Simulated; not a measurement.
Single-point calculation, with input and output: Sn2SeS

System: Sn2SeS (Amm2, 4 atoms in the cell).
Method: DFT PBE, scalar-relativistic, plane waves, PAW, no spin polarisation.

The structure was made by a generator, so it may or may not be a known phase. Figures and captions count atoms from 1; the log counts them from 0 in places.

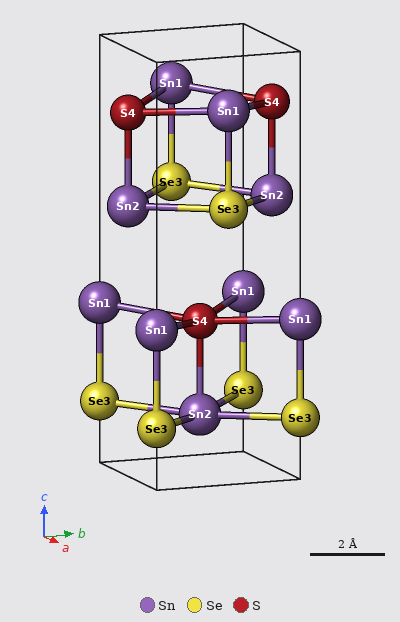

The input geometry (ball-and-stick view of the cell 2 times as large as that of the calculation, set on its symmetry axes, seen slightly off an axis; atoms are numbered from 1 in the order of the input). An atom can appear more than once, as a periodic image. Near neighbours in the periodic cell (some may lie outside the picture): Sn has 4 S at 2.99 Å and 1 Se at 2.73 Å; Sn has 1 S at 2.60 Å and 4 Se at 2.99 Å; Se has 5 Sn at 2.73 to 2.99 Å; S has 5 Sn at 2.60 to 2.99 Å.

The input:
```yaml
crystal:
  lattice:
    - [4.2165848, 0.0, 0.0]
    - [0.0, 2.1086039, 5.9442577]
    - [0.0, -2.1086039, 5.9442577]
  atoms:
    - { symbol: Sn, position: [0.0, 0.373851, 0.373851] }
    - { symbol: Sn, position: [0.5, 0.631853, 0.631853] }
    - { symbol: Se, position: [0.0, 0.1439, 0.1439] }
    - { symbol: S, position: [0.5, 0.850395, 0.850395] }
basis:
  ecutwfc: 420
kpoints:
  mp_grid: { grid: [8, 10, 10] }
  band_path: { path: [VBM, CBM], npoints: 2 }
hamiltonian:
  xc: pbe
scf:
  occupations: { method: gaussian, width: 0.02 }
output:
  forces: false
  stress: false
  eigenvalues: true
checkpoint:
  read: start.run
  write: ck
  compress: false
  write_wavefunctions: false
  write_every: 100000
```

Hardware: 1 thread of Intel Xeon (Granite Rapids), 192 GiB of memory available, shared host.

Launched with:
```bash
dft run input.yaml --threads 1 --pin off --max-ram 3072MiB --backend cpu --events-out ev --progress --plain --runs-dir out
```

The program's output:
```
Warning: checkpoint.read: basis.xc_grid differs: saved 2, current 1 (points along each axis for each point of the dense box; where the key is left out runs that use forces, runs that use the stress, dielectric runs by a finite field, finite-displacement phonons, runs of phonons.displacement_patterns under a GGA or a meta-GGA, phonons by method: dfpt, dielectric runs by the response, runs on support functions, runs on PAW files under a meta-GGA or a hybrid on one, runs at kind: all_electron or under a hybrid on a GGA, runs under a text's formulas of a gradient, and runs on PAW files that evaluate rPW86 or Becke's exchange or LYP's correlation can take a finer level, which can go by the root key accuracy; a number is taken as typed: the saved number, typed, holds this deck to the state's level, where the deck is accepted there); the SCF iterates at this deck's level from the saved density; a trajectory continued from that state goes on on another energy surface; basis.xc_grid: 2, typed and accepted, keeps it on the saved one
Engine: dft, x86_64-unknown-linux-gnu
Pseudopotentials: kind: paw
Pseudopotential: Sn, paw, valence charge 14, recommended cutoff 420 eV (normal), Sn.paw
Pseudopotential: Se, paw, valence charge 16, recommended cutoff 420 eV (normal), Se.paw
Pseudopotential: S, paw, valence charge 6, recommended cutoff 420 eV (normal), S.paw
Functional definition: PBE
  parameter kappa = 0.804
  parameter beta = 0.06672455060314922
  exchange = pbe_x(kappa = kappa, mu = beta*pi^2/3)
  correlation = pbe_c(beta = beta)
Crystal: 4 atoms, lattice volume = 105.702 Å³
Basis set: ecut = 420 eV, 2059 PW (Γ)
Bands: 30, of which v1, the nominal top of the filled ones, is band 25 counted from 1 (24 counted from 0)
Symmetry: 4 space group operations
Space group: Amm2 (ITA 38), of the structure as read, at distance tolerance 4.7e-5 Å
k-points: 155 of 800 (time reversal used)
Non-local potential: Sn, projectors of the file, l = 0: 2, l = 1: 2, l = 2: 2, l = 3: 2
Non-local potential: Se, projectors of the file, l = 0: 2, l = 1: 2, l = 2: 3, l = 3: 1
Non-local potential: S, projectors of the file, l = 0: 2, l = 1: 2, l = 2: 2
PAW form: soft (Blöchl's): semilocal exchange-correlation on the pseudo side does not see the compensation charge
PAW one-centre angular grid: Sn, 590 points (default); XC on 64 Gauss nodes
PAW one-centre angular grid: Se, 590 points (default); XC on 64 Gauss nodes
PAW one-centre angular grid: S, 110 points (default); XC on 64 Gauss nodes
Initial density: read from a saved state, or passed on in memory by an earlier SCF of this step, an earlier step, the calling program or the single point that the run made first
Initial wavefunctions: pseudopotential atomic-orbital guess
Functional: x = pbe(κ = 0.804, μ = 0.2195149727645171), c = pbe(β = 0.06672455060314922)
iter 1 solved again at ethr=2.03e-7 eV; its pass at ethr=3.10e-3 eV (dr2=1.02e-4 eV) is discarded
SCF iter   1: F=—  HF=-18421.252494 eV  |F-HF|=—  |Δ(HF+E_count)|=         —  Δρ=6.40e-6  dr2=4.64e-8  ethr=2.03e-7  ⟨swp⟩=3.1  Hψ=32738  notcnv=0
eigensolver tolerance schedule: the retry pair's looser diagonalisation over-reported the residual by 2190.16 of it (diagonalisation noise at 0.17 of the residual, at the tolerance the schedule requests for it); recorded, not acted on — ethr = c·dr2/N_el stays at c = 1.0e-1
preconditioner: auto → Resta (q_TF=auto, 2.408 Å⁻¹)  ε∞=2.9  [insulator: Δε(μ)=0.435 eV  Ē_g=16.381 eV  σ=0.020 eV  W_gap=1.00  n_scr=26 (ndim 8)  ℏωp=22.8 eV  f_vac=0.000  D(μ)=0.00/eV (n_scr^D=0)  ε∞_Penn≈2.9]
SCF iter   2: F=—  HF=-18421.252497 eV  |F-HF|=—  |Δ(HF+E_count)|=   2.58e-6  Δρ=3.52e-6  dr2=1.22e-8  ethr=9.27e-11  ⟨swp⟩=5.8  Hψ=16883  notcnv=0
SCF iter   3: F=-18421.252497 eV  HF=-18421.252497 eV  |F-HF|=2.95e-10  |Δ(HF+E_count)|=   8.02e-9  Δρ=1.17e-6  dr2=2.32e-9  ethr=2.44e-11  ⟨swp⟩=1.7  Hψ=13255  notcnv=0
SCF 1 converged in 3 iterations: F = -18421.252497 eV  dr2 = 2.32e-9
  greatest PAW one-centre occupation: 1.000 electrons in one spin orbital (limit 2), on the Se atom at site 2 (counted from 0), in its partial waves of l = 2
NSCF: frozen V_eff on 52 k-points
NSCF: frozen V_eff on 52 k-points
NSCF: frozen V_eff on 52 k-points
NSCF: frozen V_eff on 52 k-points
NSCF: frozen V_eff on 51 k-points
NSCF: frozen V_eff on 20 k-points
NSCF: frozen V_eff on 52 k-points
NSCF: frozen V_eff on 23 k-points
NSCF: frozen V_eff on 37 k-points
NSCF: frozen V_eff on 29 k-points
NSCF: frozen V_eff on 20 k-points
NSCF: frozen V_eff on 8 k-points
NSCF: frozen V_eff on 2 k-points
NSCF: frozen V_eff on 8 k-points
NSCF: frozen V_eff on 3 k-points
SCF converged after 3 iterations
Free energy (F): -18421.252497 eV
Harris-Foulkes:  -18421.252497 eV  (|F-HF|=2.95e-10)
Internal energy: -18421.252497 eV  (E = F + TS)
E sigma→0 (E₀):  -18421.252497 eV
Fermi energy:    8.416934 eV
--- Per-component energies (eV) ---
  E_band       = -596.795767
  E_kinetic    = 594.022266
  E_local      = -4714.214895  (includes V_loc(G=0)·N_el)
  E_nonlocal   = -632.893000
  E_hartree    = 2510.267910
  E_xc         = -967.218397
  E_vxc        = -377.894092  (∫ρ·V_xc dr)
  E_paw        = -10777.975396  (= ΣΔE_a)
  E_vpaw       = -486.352007  (= ΣTr[D̂ρ^β])
  E_aug_tail   = -0.000605  (compensation charges beyond the density's cutoff)
  E_ewald      = -4433.240379
  E_smearing   = -0.000000  (= −TS)
  E_closure    = 0.000000  (closes the sum)
  Σ components = -18421.252497   (vs F -18421.252497, Δ=0.00e0)
--- Band table (eV; the first three rows and the last of 155) ---
  k-point 0: bands = ["-39.1426", "-39.1411", "-39.1392", "-39.1385", "-39.1368", "-13.2794", "-13.2604", "-13.2388", "-13.2263", "-13.2237", "-13.1273", "-13.1177", "-13.0861", "-13.0621", "-13.0607", "-5.4221", "-3.8667", "2.1737", "3.0061", "3.3553", "4.7313", "5.0341", "5.9201", "6.3759", "7.5271", "11.8195", "12.2034", "12.2664", "12.7724", "13.2373"]
  k-point 1: bands = ["-39.1426", "-39.1411", "-39.1392", "-39.1385", "-39.1368", "-13.2784", "-13.2611", "-13.2381", "-13.2262", "-13.2241", "-13.1262", "-13.1185", "-13.0854", "-13.0625", "-13.0608", "-5.3682", "-3.8720", "1.9570", "2.7695", "3.4204", "4.8135", "5.1887", "6.2445", "6.4152", "7.5067", "11.2907", "12.0197", "12.3569", "12.7165", "12.8979"]
  k-point 2: bands = ["-39.1426", "-39.1411", "-39.1391", "-39.1385", "-39.1368", "-13.2758", "-13.2628", "-13.2361", "-13.2258", "-13.2252", "-13.1235", "-13.1206", "-13.0833", "-13.0636", "-13.0610", "-5.2132", "-3.8949", "1.4701", "2.2072", "3.7267", "5.0531", "5.5588", "6.5170", "6.8816", "7.4614", "10.3379", "11.4490", "11.9425", "12.1711", "12.4250"]
  k-point 154: bands = ["-39.1426", "-39.1411", "-39.1390", "-39.1385", "-39.1369", "-13.2702", "-13.2671", "-13.2298", "-13.2297", "-13.2231", "-13.1267", "-13.1177", "-13.0746", "-13.0671", "-13.0616", "-4.5345", "-4.1671", "0.5678", "0.6441", "6.1481", "6.2067", "6.3651", "6.5132", "7.1811", "7.4177", "9.7163", "9.8431", "10.3344", "10.4860", "10.7481"]
```

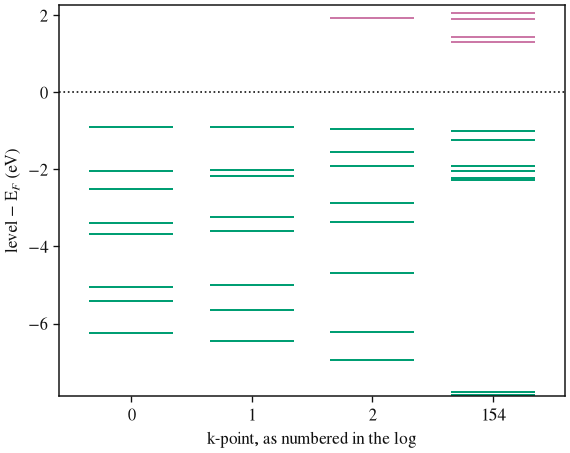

Kohn–Sham levels near the Fermi level (dotted) at the few k-points that the log prints; levels within 0.02 eV of each other stand side by side. Among these points the highest filled and lowest empty levels are 2.19 eV apart; the gap on the full mesh, 0.44 eV, has an edge at a point that isn't printed.

Key numbers:

- outcome: converged
- space group (tolerance 0.01 Å): Amm2 (38)
- electrons treated: 50
- free energy: −18421.2525 eV
- Fermi energy: 8.417 eV
- gap on the k-point mesh: 0.44 eV
- gap on the band path: 0.38 eV
- wall time: 41 s
- peak memory: 0.65 GiB
